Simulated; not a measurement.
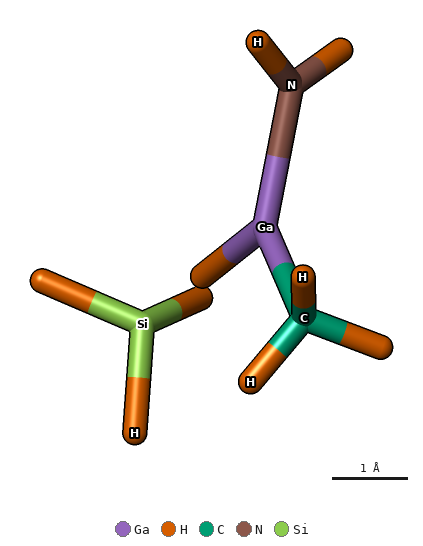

Figure 1. The input geometry (stick view, seen at an oblique angle). Sticks mark near contacts.

## Geometry relaxation of CH₉GaNSi (part 1 of 2)

CH₉GaNSi, multiplicity 2, computed with UKS PBE/def2-SVP.

The input holds or restrains some coordinates. It belongs to a series of runs on one base structure; here: pulled along the bonds that form and break, towards end B.

Output
```
The last accepted step is kept in [file] (removed where the run ends without a failure and the disk answers)
Engine: dft, aarch64-unknown-linux-gnu
Functional definition: PBE
  parameter kappa = 0.804
  parameter beta = 0.06672455060314922
  exchange = pbe_x(kappa = kappa, mu = beta*pi^2/3)
  correlation = pbe_c(beta = beta)
1403 factors; their error is unknown
mean field evaluation 1: about -62883.6766 eV, gradient 6.2e1 eV
mean field evaluation 2: about -62808.9029 eV, gradient 1.2e2 eV
mean field evaluation 4: about -62899.9917 eV, gradient 1.0e1 eV
mean field evaluation 8: about -62900.5506 eV, gradient 2.2e-1 eV
mean field evaluation 16: about -62900.4733 eV, gradient 1.5e-3 eV
mean field -62900.47327259 eV, -2311.5497572955 hartree, gradient 3.3e-5 eV, S^2 0.752665; 1 other end points of the search recorded, 0 dependent functions left out
the calculation of the forces begins
reference -62900.47332011 eV, -2311.5497590420 hartree; 34, 33 occupied and 89, 90 virtual orbitals, 1403 factors
relax step   1: F+E_penalty+E_count = -62900.47327259 eV  Δ(F+E_penalty+E_count) = +0.000e0 eV  max|allowed force component| = 1.570e0 eV/Å  E_restraint = 14.88750000 eV  max|allowed force component, restraints' pulls added| = 3.832e1 eV/Å  Δτ_max = 0.0000 Å  (47 SCF iters, accepted)
  distance H 1 - Si 9 = 1.7600 Å
  distance Ga 0 - H 1 = 1.8200 Å
these checks for a lower state are left out or cut short: starts, cluster_reference, orbital_swaps, neighbouring_geometries, increment
1403 factors; their error is unknown
mean field evaluation 32: about -62900.6517 eV, gradient 2.1e-5 eV
mean field -62900.65165798 eV, -2311.5563128379 hartree, gradient 2.1e-5 eV, S^2 0.751817; 0 other end points of the search recorded, 0 dependent functions left out
[... from here on the field's lines of each further geometry are left out, up to the last ...]
relax step   2: F+E_penalty+E_count = -62900.65165798 eV  Δ(F+E_penalty+E_count) = -1.784e-1 eV  max|allowed force component| = 1.186e0 eV/Å  E_restraint = 5.27999237 eV  max|allowed force component, restraints' pulls added| = 2.011e1 eV/Å  Δτ_max = 0.1997 Å  (37 SCF iters, accepted)
relax step   3: F+E_penalty+E_count = -62900.46924207 eV  Δ(F+E_penalty+E_count) = +1.824e-1 eV  max|allowed force component| = 2.148e0 eV/Å  E_restraint = 0.65003799 eV  max|allowed force component, restraints' pulls added| = 3.923e0 eV/Å  Δτ_max = 0.1983 Å  (37 SCF iters, accepted)
relax step   4: F+E_penalty+E_count = -62900.92940979 eV  Δ(F+E_penalty+E_count) = -4.602e-1 eV  max|allowed force component| = 1.159e0 eV/Å  E_restraint = 0.01746616 eV  max|allowed force component, restraints' pulls added| = 1.085e0 eV/Å  Δτ_max = 0.1943 Å  (36 SCF iters, accepted)
relax step   5: F+E_penalty+E_count = -62901.17170052 eV  Δ(F+E_penalty+E_count) = -2.423e-1 eV  max|allowed force component| = 8.204e-1 eV/Å  E_restraint = 0.00671052 eV  max|allowed force component, restraints' pulls added| = 1.244e0 eV/Å  Δτ_max = 0.1947 Å  (33 SCF iters, accepted)
relax step   6: F+E_penalty+E_count = -62901.24302553 eV  Δ(F+E_penalty+E_count) = -7.133e-2 eV  max|allowed force component| = 1.112e0 eV/Å  E_restraint = 0.01672223 eV  max|allowed force component, restraints' pulls added| = 1.112e0 eV/Å  Δτ_max = 0.1937 Å  (32 SCF iters, accepted)
relax step   7: F+E_penalty+E_count = -62901.32809668 eV  Δ(F+E_penalty+E_count) = -8.507e-2 eV  max|allowed force component| = 5.834e-1 eV/Å  E_restraint = 0.00596622 eV  max|allowed force component, restraints' pulls added| = 2.958e-1 eV/Å  Δτ_max = 0.2000 Å  (32 SCF iters, accepted)
relax step   8: F+E_penalty+E_count = -62901.33532047 eV  Δ(F+E_penalty+E_count) = -7.224e-3 eV  max|allowed force component| = 5.871e-1 eV/Å  E_restraint = 0.00567455 eV  max|allowed force component, restraints' pulls added| = 2.183e-1 eV/Å  Δτ_max = 0.0490 Å  (32 SCF iters, accepted)
relax step   9: F+E_penalty+E_count = -62901.33894967 eV  Δ(F+E_penalty+E_count) = -3.629e-3 eV  max|allowed force component| = 5.377e-1 eV/Å  E_restraint = 0.00756703 eV  max|allowed force component, restraints' pulls added| = 4.470e-1 eV/Å  Δτ_max = 0.1422 Å  (32 SCF iters, accepted)
relax step  10: F+E_penalty+E_count = -62901.34404874 eV  Δ(F+E_penalty+E_count) = -5.099e-3 eV  max|allowed force component| = 5.765e-1 eV/Å  E_restraint = 0.00537580 eV  max|allowed force component, restraints' pulls added| = 1.938e-1 eV/Å  Δτ_max = 0.0518 Å  (32 SCF iters, accepted)
relax step  11: F+E_penalty+E_count = -62901.34427652 eV  Δ(F+E_penalty+E_count) = -2.278e-4 eV  max|allowed force component| = 5.764e-1 eV/Å  E_restraint = 0.00534726 eV  max|allowed force component, restraints' pulls added| = 1.818e-1 eV/Å  Δτ_max = 0.0051 Å  (26 SCF iters, accepted)
the calculation of the forces begins
reference -62901.34816793 eV, -2311.5819091063 hartree; 34, 33 occupied and 89, 90 virtual orbitals, 1403 factors
relax step  12: F+E_penalty+E_count = -62901.34811874 eV  Δ(F+E_penalty+E_count) = -3.842e-3 eV  max|allowed force component| = 5.601e-1 eV/Å  E_restraint = 0.00528946 eV  max|allowed force component, restraints' pulls added| = 8.122e-2 eV/Å  Δτ_max = 0.1076 Å  (32 SCF iters, accepted)
  distance H 1 - Si 9 = 1.4788 Å
  distance Ga 0 - H 1 = 2.7708 Å
```

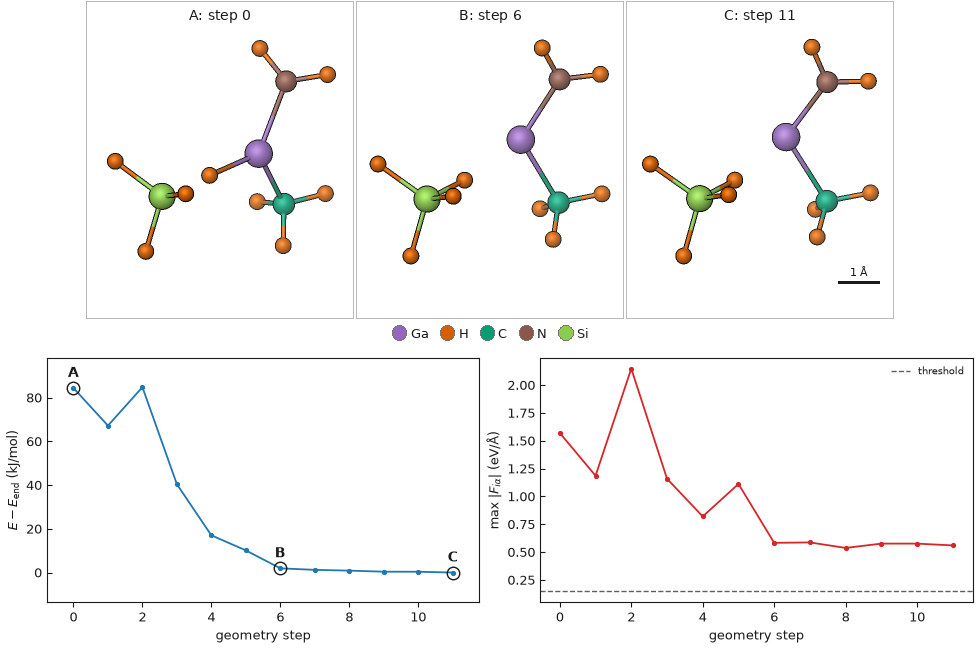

Figure 2. Frames of the restrained relaxation (ball-and-stick view, seen at a tilt) above the curves, on which the letters mark them (the first geometry is step 0 here and step 1 in the log).

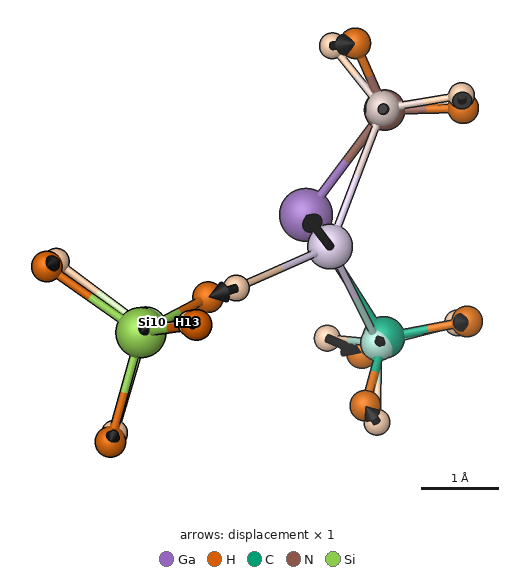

Figure 3. Start (faint) and end (solid) with the displacements as black arrows, at true length (ball-and-stick view, seen at a tilt). The two geometries are laid on each other by the best rigid fit. After 11 geometry steps the energy has fallen by 84.4 kJ/mol. The largest force component goes from 1.6 to 0.56 eV/Å. The atom that moves furthest after the best rigid fit is Ga1 (0.93 Å). Largest moves by element: Ga 0.93 Å, H 0.55 Å, Si 0.14 Å, C 0.13 Å, N 0.13 Å. Among the contacts that change: Ga1–H2 1.820 → 2.771 Å, H2–Si10 1.760 → 1.479 Å, Ga1–N7 1.930 → 1.850 Å, Si10–H11 1.460 → 1.503 Å. Among the angles that change: H8–N7–H9 120.0° → 111.2°, Ga1–N7–H8 120.0° → 124.1°, C3–Ga1–N7 120.0° → 116.0°. (Atoms are counted from 1 in the order of the input.)

```
1403 factors; their error is unknown
mean field -62901.34811874 eV, -2311.5819072987 hartree, gradient 9.0e-6 eV, S^2 0.752208; 1 other end points of the search recorded, 0 dependent functions left out
the calculation of the forces begins
reference -62901.34816793 eV, -2311.5819091063 hartree; 34, 33 occupied and 89, 90 virtual orbitals, 1403 factors
Total energy: -62901.34816793 eV, -2311.5819091063 hartree
Atom 0 at    -0.046003    -0.820091    -0.440147 Å, force    -0.023023     0.031308    -0.057363 eV/Å
Atom 1 at     0.030200    -0.119674     2.239613 Å, force     0.015917    -0.050581    -0.537123 eV/Å
Atom 2 at     1.679728    -0.017209    -1.115612 Å, force     0.028205    -0.006157     0.006494 eV/Å
Atom 3 at     2.309594    -0.804420    -1.576765 Å, force    -0.019143     0.031510     0.021998 eV/Å
Atom 4 at     1.446291     0.763891    -1.869113 Å, force    -0.001159    -0.017062     0.018368 eV/Å
Atom 5 at     2.238479     0.435730    -0.271833 Å, force    -0.012884    -0.019773    -0.021848 eV/Å
Atom 6 at    -1.602503    -0.036186    -1.061170 Å, force     0.016753     0.049750    -0.050172 eV/Å
Atom 7 at    -2.542038    -0.352467    -0.813723 Å, force    -0.012151    -0.001734    -0.010969 eV/Å
Atom 8 at    -1.635138     0.705481    -1.771490 Å, force     0.011597    -0.075404     0.081219 eV/Å
Atom 9 at     0.008759     0.026841     3.710941 Å, force    -0.007614     0.057694     0.560125 eV/Å
Atom 10 at    -0.770407    -1.111728     4.306515 Å, force     0.002209    -0.001814    -0.000015 eV/Å
Atom 11 at     1.416734     0.001577     4.238049 Å, force    -0.005135     0.002023    -0.002715 eV/Å
Atom 12 at    -0.644396     1.328155     4.086135 Å, force     0.006428     0.000242    -0.007998 eV/Å
Dipole moment:    -0.094251     0.145006    -0.093116 e Å
```

Trajectory as extended XYZ (Å, eV, eV/Å), 12 frames, from step=1 to step=12
```
13
Properties=species:S:1:pos:R:3:forces:R:3 step=1 energy=-62900.47327
Ga    0.0000    0.0000    0.0000   -1.1834  -0.4867  -0.8045
H     0.0000    0.0000    1.8200   -0.0753  -0.1108   0.8202
C     1.7147    0.0000   -0.9900    0.2871   0.5421  -0.1629
H     2.0443   -1.0462   -1.1602   -0.0797   0.0198   0.0440
H     1.5782    0.5080   -1.9674    0.0909  -0.0720  -0.0314
H     2.4842    0.5381   -0.3982    0.0712  -0.1104  -0.1041
N    -1.6714    0.0000   -0.9650    0.3919   0.0311   0.0041
H    -2.3403   -0.8164   -0.8664    0.5383   1.5698  -0.2335
H    -1.9204    0.8164   -1.5936   -0.0733  -1.4650   0.6354
Si    0.0000    0.0000    3.5800    0.0293   0.0946  -1.0078
H    -0.7436   -1.1581    4.0674   -0.4487  -0.7040   0.2452
H     1.3747   -0.0649    4.0674    0.8350  -0.0457   0.2941
H    -0.6311    1.2230    4.0674   -0.3832   0.7372   0.3011
13
Properties=species:S:1:pos:R:3:forces:R:3 step=2 energy=-62900.65166
Ga   -0.0061   -0.0059   -0.1628   -1.0227  -0.8610   0.9449
H    -0.0009   -0.0013    2.0197   -0.0211  -0.0287   0.0039
C     1.7262    0.0038   -1.0004    0.7775   0.5096  -0.6147
H     2.0442   -1.0463   -1.1603   -0.0546   0.0050  -0.0050
H     1.5809    0.5085   -1.9710    0.3289   0.0294  -0.3359
H     2.4857    0.5380   -0.3982    0.0361  -0.0502  -0.0436
N    -1.6779    0.0006   -0.9747   -0.0252   0.1716  -0.4872
H    -2.3387   -0.8046   -0.8681    0.3110   1.1863  -0.1810
H    -1.9244    0.8062   -1.5920   -0.3484  -1.0228   0.2172
Si    0.0003    0.0008    3.5623    0.0069   0.0460  -0.1154
H    -0.7468   -1.1631    4.0686   -0.3148  -0.4943   0.1755
H     1.3808   -0.0652    4.0692    0.6026  -0.0301   0.2143
H    -0.6339    1.2285    4.0693   -0.2764   0.5391   0.2269
13
Properties=species:S:1:pos:R:3:forces:R:3 step=3 energy=-62900.46924
Ga   -0.0203   -0.0514   -0.3490   -0.3307  -1.3600   2.1480
H     0.0036    0.0037    2.2178   -0.0068  -0.0008  -2.0714
C     1.7538    0.0151   -1.0336    0.7527   0.4947  -0.6822
H     2.0477   -1.0451   -1.1663    0.0112   0.0367  -0.0802
H     1.6077    0.5151   -1.9993    0.6100   0.1250  -0.5960
H     2.4875    0.5405   -0.3983    0.0031   0.0258  -0.0134
N    -1.6940    0.0049   -1.0091   -0.3179   0.3692  -0.6971
H    -2.3465   -0.7791   -0.8743   -0.0695   0.6175  -0.0748
H    -1.9508    0.7941   -1.6081   -0.6639  -0.3579  -0.3128
Si    0.0002    0.0015    3.6293    0.0049   0.0203   1.4356
H    -0.7582   -1.1811    4.0825   -0.2443  -0.3787   0.2826
H     1.4025   -0.0663    4.0845    0.4680  -0.0190   0.3232
H    -0.6440    1.2480    4.0853   -0.2167   0.4272   0.3386
```

Time and hardware: the PBE/def2-SVP relaxation behind this (13 atoms in its input) needed 30 s of wall time on 4 threads of Arm Neoverse V1, with a peak memory of 0.21 GiB. The command was `dft run input.yaml --threads 4 --pin off --max-ram 5120MiB --backend cpu --events-out ev --progress --plain --runs-dir out`. The host was shared, so the time is rough. The program was a development build.
